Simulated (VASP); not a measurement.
# The band structure of InS monolayer

InS monolayer; a = 3.893 Å in the plane. The plot shows bands taken from a PBE calculation with spin–orbit coupling by VASP (a plane-wave cutoff of 350 eV and 9 × 9 × 1 k-points). Dots are the computed points. Zero is the top of the valence band.

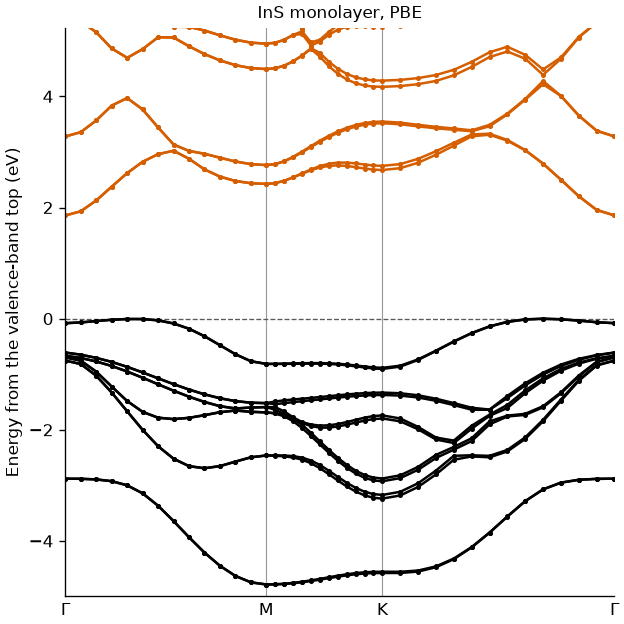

Along this path the valence-band top lies between Γ and K (about 31 % of the way from Γ) and the conduction-band bottom at Γ. The gap between them is 1.86 eV and indirect; the smallest vertical gap is 1.94 eV, at Γ. Another maximum, between Γ and M (about 31 % of the way from Γ), lies only 6 meV lower. Gaps from PBE tend to fall short of measured ones, often by a third or more.

Run time: 1.7 min on 4 MPI ranks of Intel Xeon 6975P-C (Granite Rapids), shared host (VASP, SCF and bands, PBE+D3(BJ), spin-orbit, InS, 4 atoms, k-mesh 9×9×1, cutoff 350 eV).
